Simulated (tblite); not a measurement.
**Frequency calculation of C5H10OSeSi2**

System: C5H10OSeSi2.
Method: GFN2-xTB harmonic vibrations, gas phase (tblite 0.8.0).

It belongs to a series of runs on one base structure; here: Se inserted into a Si-Si bond.

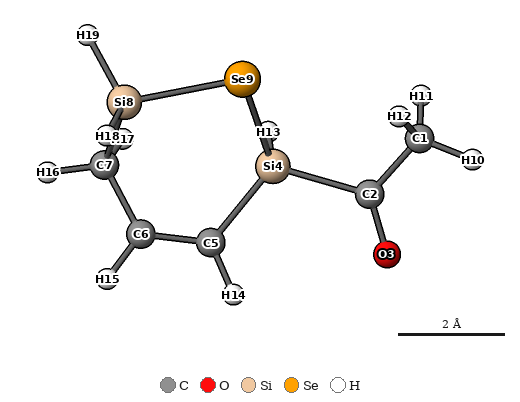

The structure as given in the input (ball-and-stick view, seen at a tilt; atoms are numbered from 1 in the order of the input). Bond lengths as drawn: C–C 1.33 to 1.50 Å, C–H 1.08 to 1.09 Å, C–O 1.21 Å, C–Si 1.87 to 1.93 Å, H–Si 1.46 to 1.47 Å and Se–Si 2.27 to 2.33 Å.

## Input
```
{"job": {"kind": "ir", "xc": "GFN2-xTB", "basis": "xTB"}, "charge": 0, "multiplicity": 1}
C     -3.267298     1.131489    -0.034857
C     -2.439994     0.074619    -0.694642
O     -2.779335    -0.516198    -1.691305
Si    -0.764831    -0.388722     0.139418
C      0.474942    -1.005034    -1.117508
C      1.768659    -1.154192    -0.832721
C      2.351368    -0.929274     0.513188
Si     2.306092     0.924616     1.000708
Se     0.117668     1.526534     1.134466
H     -4.184369     1.324565    -0.586985
H     -3.499991     0.809131     0.979041
H     -2.676157     2.043901     0.044654
H     -1.021634    -1.320888     1.247121
H      0.129052    -1.178655    -2.126945
H      2.468684    -1.425339    -1.614131
H      3.377533    -1.287145     0.552123
H      1.779311    -1.471602     1.267264
H      2.961329     1.742187    -0.016800
H      2.889168     1.109257     2.324867
```

The first line tells a small driver script what to run in tblite; the rest is the geometry in Å.

Machine: 1 CPU thread, shared host.

Launch command:
```bash
OMP_NUM_THREADS=1 python <driver script> task.json out
```

## What the program printed
```
mode    cm-1     km/mol
  1      20.8      6.64
  2      40.7      1.61
  3      77.3      3.23
  4     101.9      5.14
  5     129.7      0.17
  6     144.7      0.94
  7     167.5      0.90
  8     228.3      3.64
  9     246.4      9.68
 10     300.8     26.45
 11     356.5     19.81
 12     366.4     24.88
 13     421.8     29.54
 14     440.3      4.51
 15     462.9     71.28
 16     533.9     17.47
 17     553.6      5.04
 18     578.5     54.79
 19     611.8     66.83
 20     639.0    100.05
 21     663.7    154.47
 22     684.3    352.24
 23     751.3    129.89
 24     764.1    138.56
 25     779.3     27.04
 26     810.0    134.04
 27     917.2      2.78
 28     951.5      2.46
 29     970.3      0.68
 30    1025.9     39.65
 31    1113.3     28.94
 32    1134.6     74.67
 33    1185.1     47.25
 34    1219.4     18.06
 35    1325.0      1.95
 36    1357.9     32.32
 37    1438.1     16.97
 38    1442.3     18.30
 39    1462.4      4.39
 40    1631.1     90.39
 41    1739.8    267.53
 42    2180.4    227.32
 43    2278.8    263.73
 44    2295.4    235.79
 45    2970.0     21.13
 46    3000.4      6.72
 47    3015.3     12.63
 48    3016.0      7.25
 49    3032.6     49.30
 50    3037.0     24.20
 51    3059.0     13.56
```

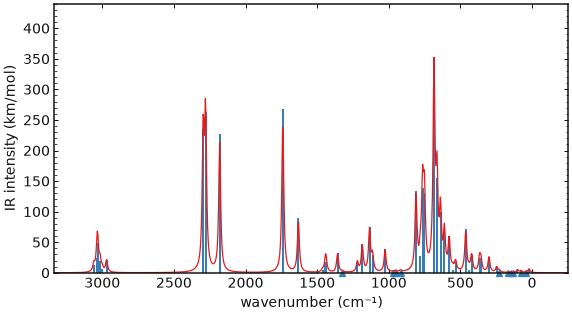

Harmonic infrared spectrum, unscaled: sticks (degenerate modes added up, dark ones marked on the axis) with a Lorentzian envelope of 16 cm⁻¹ full width, scaled to the tallest stick. 51 modes from 21 to 3059 cm⁻¹, none imaginary. The strongest line is at 684 cm⁻¹ (352 km/mol).

## Key numbers

| quantity | value |
| --- | --- |
| outcome | converged |
| total energy | −721.1689 eV |
| zero-point energy | 82.4500 kcal/mol |
| wall time | 1.9 s |
| peak memory | 0.18 GiB |

Hardware: one thread of Arm Neoverse N1. The machine was shared with other jobs.
